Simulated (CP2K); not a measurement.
**AlClOF (SMILES [O][Al]([F])[Cl]): UB3LYP/6-31G(d) (spherical functions)**

Aim: the vertical ionisation energy of AlClOF at UB3LYP/6-31G* (spherical functions), from 2 runs. 

The results are computed with CP2K 2026.2.

4 further runs of the same task are left out: 3 that didn't finish, 1 set aside as unsound or not needed. Runs told in other sessions of the task aren't counted.

## Step 1: The structure to begin with

The species is AlClOF (4 atoms), meant as a doublet with charge 0. SMILES: `[O][Al]([F])[Cl]`. The shape is that of a PBE0-D4/def2-TZVP optimisation.

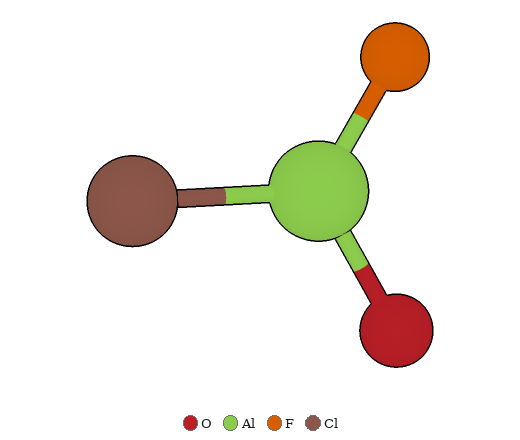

Viewed from a chosen angle; oxygen red, aluminium green, fluorine orange, chlorine brown.

## Step 2: A single-point energy at UB3LYP/6-31G(d) (spherical functions)

mol.inp

```
&GLOBAL
   PROJECT mol
   RUN_TYPE ENERGY
   PRINT_LEVEL MEDIUM
&END GLOBAL

&FORCE_EVAL
   METHOD QS
   &DFT
      BASIS_SET_FILE_NAME ./6_31gs.basis
      POTENTIAL_FILE_NAME POTENTIAL
      MULTIPLICITY 2
      UKS T
      ! Quickstep
      &QS
         METHOD GAPW
         EPS_DEFAULT 1.0E-10
      &END QS
      &MGRID
         CUTOFF 280
         REL_CUTOFF 50
         NGRIDS 4
      &END MGRID
      &POISSON
         PERIODIC NONE
         POISSON_SOLVER MULTIPOLE
      &END POISSON
      &SCF
         SCF_GUESS ATOMIC
         EPS_SCF 1.0E-06
         MAX_SCF 60
         ADDED_MOS 3
         &DIAGONALIZATION
            ALGORITHM STANDARD
         &END DIAGONALIZATION
         &MIXING
            METHOD DIRECT_P_MIXING
            ALPHA 0.4
         &END MIXING
      &END SCF
      &XC
         &XC_FUNCTIONAL
            &HYB_GGA_XC_B3LYP
            &END HYB_GGA_XC_B3LYP
         &END XC_FUNCTIONAL
         &HF
            FRACTION 0.2
            &SCREENING
               EPS_SCHWARZ 1.0E-10
            &END SCREENING
            &MEMORY
               MAX_MEMORY 1050
            &END MEMORY
         &END HF
      &END XC
      ! extra output
      &PRINT
         &MOMENTS
            PERIODIC F
            REFERENCE COM
            MAX_MOMENT 1
         &END MOMENTS
         &MO ON
            ENERGIES T
            OCCUPATION_NUMBERS T
            NDIGITS 6
            &EACH
               QS_SCF 0
            &END EACH
            ADD_LAST NUMERIC
         &END MO
         &LOWDIN ON
         &END LOWDIN
         &HIRSHFELD OFF
         &END HIRSHFELD
      &END PRINT
   &END DFT
   &SUBSYS
      ! box in angstrom
      &CELL
         ABC 9.3 9.8 9.3
         PERIODIC NONE
      &END CELL
      &COORD
         O      0.993300     0.591700     1.294800
         Al     0.061900    -0.095200     0.016700
         F      0.278100    -1.671200    -0.348900
         Cl    -1.277700     1.114400    -0.982900
      &END COORD
      &TOPOLOGY
         &CENTER_COORDINATES
         &END CENTER_COORDINATES
      &END TOPOLOGY
      &KIND O
         BASIS_SET 6-31Gs
         POTENTIAL ALL
         LEBEDEV_GRID 194
         RADIAL_GRID 100
      &END KIND
      &KIND Al
         BASIS_SET 6-31Gs
         POTENTIAL ALL
         LEBEDEV_GRID 194
         RADIAL_GRID 100
      &END KIND
      &KIND F
         BASIS_SET 6-31Gs
         POTENTIAL ALL
         LEBEDEV_GRID 194
         RADIAL_GRID 100
      &END KIND
      &KIND Cl
         BASIS_SET 6-31Gs
         POTENTIAL ALL
         LEBEDEV_GRID 194
         RADIAL_GRID 100
      &END KIND
   &END SUBSYS
&END FORCE_EVAL
```

Launch:

```bash
$ OMP_NUM_THREADS=1 cp2k.psmp -i mol.inp > mol.out 2>&1
```

What it wrote:

```text
CP2K| version string:                                       CP2K version 2026.2
[...]
 GLOBAL| Method name                                                        CP2K
[...]
 GLOBAL| Run type                                                         ENERGY
[...]
 DFT| Spin unrestricted (spin-polarized) Kohn-Sham calculation               UKS
 DFT| Multiplicity                                                             2
[...]
 DFT| Charge                                                                   0
[...]
 FUNCTIONAL| HYB_GGA_XC_B3LYP:
[...]
 QS| Method:                                                                GAPW
[...]
 QS| Density cutoff [a.u.]:                                                140.0
[...]
 QS| Relative density cutoff [a.u.]:                                        25.0
[...]
                             - Atoms:                                          4
[...]
                             - Spherical basis functions:                     64
[...]
 Number of electrons:                                                         24
[...]
     1 P_Mix/Diag. 0.40E+00    6.8     0.34945270      -877.8932649802 -8.78E+02
[...]
    41 DIIS/Diag.  0.10E-05    2.4     0.00000041      -877.7887414067 -2.75E-11
  *** SCF run converged in    41 steps ***
[...]
  Overlap energy of the core charge distribution:               0.00000004230713
  Self energy of the core charge distribution:               -482.25820255334355
  Core Hamiltonian energy:                                   -409.63801683638741
  Hartree energy:                                              74.07502752854015
  Exchange-correlation energy:                                -12.54868207019160
  Hartree-Fock Exchange energy:                               -12.82957297688749
[...]
  Ideal and single determinant S**2 :                    0.750000       0.752926
[...]
                     Mulliken Population Analysis
 #  Atom  Element  Kind  Atomic population (alpha,beta) Net charge  Spin moment
       1     O        1         4.667076     3.675982    -0.343058     0.991093
       2     Al       2         5.996737     6.014892     0.988371    -0.018155
       3     F        3         4.722748     4.714874    -0.437622     0.007874
       4     Cl       4         8.613439     8.594251    -0.207691     0.019188
 # Total charge and spin       24.000000    23.000000     0.000000     1.000000
[...]
  Dipole moment [Debye]
    X= -0.2026371E+00 Y= -0.1119431E+00 Z= -0.2739481E+00  Total=      0.3586650
 ENERGY| Total FORCE_EVAL ( QS ) energy [hartree]           -877.788741406728832
[...]
```

Run time: 1.7 min. Hardware: 1 thread of Arm Neoverse V1, shared host; peak memory 0.61 GiB.

## Step 3: The singlet cation, same level

job.inp

```
&GLOBAL
  PROJECT_NAME job
  RUN_TYPE ENERGY
  PRINT_LEVEL MEDIUM
&END GLOBAL

&FORCE_EVAL
  METHOD Quickstep
  &DFT
    BASIS_SET_FILE_NAME ./6_31gs.basis
    POTENTIAL_FILE_NAME POTENTIAL
    CHARGE 1
    MULTIPLICITY 1
    &QS
      METHOD GAPW
      EPS_DEFAULT 1.0E-10
    &END QS
    &MGRID
      CUTOFF 280
      REL_CUTOFF 50
      NGRIDS 4
    &END MGRID
    &POISSON
      PERIODIC NONE
      POISSON_SOLVER MULTIPOLE
    &END POISSON
    &SCF
      SCF_GUESS ATOMIC
      EPS_SCF 1.0E-07
      MAX_SCF 40
      &OT ON
        MINIMIZER DIIS
        PRECONDITIONER FULL_ALL
      &END OT
      &OUTER_SCF
        EPS_SCF 1.0E-07
        MAX_SCF 10
      &END OUTER_SCF
    &END SCF
    &XC
      &XC_FUNCTIONAL
        &HYB_GGA_XC_B3LYP
        &END HYB_GGA_XC_B3LYP
      &END XC_FUNCTIONAL
      &HF
        FRACTION 0.2
        &SCREENING
          EPS_SCHWARZ 1.0E-10
          SCREEN_ON_INITIAL_P F
        &END SCREENING
        &INTERACTION_POTENTIAL
          POTENTIAL_TYPE COULOMB
        &END INTERACTION_POTENTIAL
        &MEMORY
          MAX_MEMORY 1050
        &END MEMORY
      &END HF
    &END XC
    &PRINT
      &MOMENTS
        PERIODIC F
        REFERENCE COM
        MAX_MOMENT 1
      &END MOMENTS
      &MO_CUBES
        NLUMO 3
        NHOMO -1
        WRITE_CUBE F
      &END MO_CUBES
      &LOWDIN ON
      &END LOWDIN
      &HIRSHFELD OFF
      &END HIRSHFELD
    &END PRINT
  &END DFT
  &SUBSYS
    &CELL
      ABC [angstrom] 9.3 9.8 9.3
      PERIODIC NONE
    &END CELL
    &COORD
      UNIT bohr
      O      1.8770650     1.1181509     2.4468174
      Al     0.1169740    -0.1799019     0.0315584
      F      0.5255328    -3.1581103    -0.6593254
      Cl    -2.4145031     2.1059108    -1.8574118
    &END COORD
    &TOPOLOGY
      &CENTER_COORDINATES
      &END CENTER_COORDINATES
    &END TOPOLOGY
    &KIND O
      BASIS_SET 6-31Gs
      POTENTIAL ALL
      LEBEDEV_GRID 194
      RADIAL_GRID 100
    &END KIND
    &KIND Al
      BASIS_SET 6-31Gs
      POTENTIAL ALL
      LEBEDEV_GRID 194
      RADIAL_GRID 100
    &END KIND
    &KIND F
      BASIS_SET 6-31Gs
      POTENTIAL ALL
      LEBEDEV_GRID 194
      RADIAL_GRID 100
    &END KIND
    &KIND Cl
      BASIS_SET 6-31Gs
      POTENTIAL ALL
      LEBEDEV_GRID 194
      RADIAL_GRID 100
    &END KIND
  &END SUBSYS
&END FORCE_EVAL
```

Launch:

```bash
$ OMP_NUM_THREADS=1 cp2k.psmp -i job.inp -o job.out
```

What it wrote:

```text
CP2K| version string:                                       CP2K version 2026.2
[...]
 GLOBAL| Method name                                                        CP2K
[...]
 GLOBAL| Run type                                                         ENERGY
[...]
 DFT| Spin restricted Kohn-Sham (RKS) calculation                            RKS
 DFT| Multiplicity                                                             1
[...]
 DFT| Charge                                                                   1
[...]
 FUNCTIONAL| HYB_GGA_XC_B3LYP:
[...]
 QS| Method:                                                                GAPW
[...]
 QS| Density cutoff [a.u.]:                                                140.0
[...]
 QS| Relative density cutoff [a.u.]:                                        25.0
[...]
                             - Atoms:                                          4
[...]
                             - Spherical basis functions:                     64
[...]
 Number of electrons:                                                         46
[...]
     1 OT DIIS     0.15E+00    5.8     0.65981962      -818.1125772675 -8.18E+02
[...]
    31 OT DIIS     0.15E+00    1.3     0.00000009      -877.2974494919 -5.93E-10
  *** SCF run converged in    31 steps ***
[...]
  Overlap energy of the core charge distribution:               0.00000004230713
  Self energy of the core charge distribution:               -482.25820255334355
  Core Hamiltonian energy:                                   -410.14137820097221
  Hartree energy:                                              74.65238426091790
  Exchange-correlation energy:                                -12.21646073910964
  Hartree-Fock Exchange energy:                               -12.71947537113279
[...]
                     Mulliken Population Analysis
 #  Atom  Element  Kind  Atomic population                           Net charge
       1     O        1          8.050802                             -0.050802
       2     Al       2         11.897782                              1.102218
       3     F        3          9.311927                             -0.311927
       4     Cl       4         16.739489                              0.260511
 # Total charge                             46.000000                  1.000000
[...]
  Dipole moment [Debye]
    X= -0.3387084E+00 Y=  0.1434316E+01 Z=  0.1712110E+00  Total=      1.4836779
[...]
 HOMO - LUMO gap [eV] :    1.485222
 ENERGY| Total FORCE_EVAL ( QS ) energy [hartree]           -877.297449491890347
[...]
```

It took 98 s on 1 thread of Arm Neoverse V1, shared host; peak memory 0.5 GiB.

## Step 4: What came out

At UB3LYP/6-31G* (spherical functions):

| quantity | value |
| --- | --- |
| doublet AlClOF: total energy | -877.78874 Eh |
| doublet AlClOF: dipole moment | 0.36 D |
| doublet AlClOF: HOMO energy (highest over α and β) | -9.07 eV |
| doublet AlClOF: LUMO energy (lowest over α and β) | -5.30 eV |
| doublet AlClOF: ⟨S²⟩ | 0.753 |
| singlet cation: total energy | -877.29745 Eh |
| singlet cation: HOMO energy | -16.91 eV |
| singlet cation: LUMO energy | -15.43 eV |
| singlet cation: HOMO–LUMO gap | 1.49 eV |
| vertical ionisation energy (to the singlet cation) | 13.369 eV |

What this shows: The vertical ionisation energy comes to 13.37 eV (1290 kJ/mol). Only the singlet of the ionised species was computed; a triplet could lie lower.
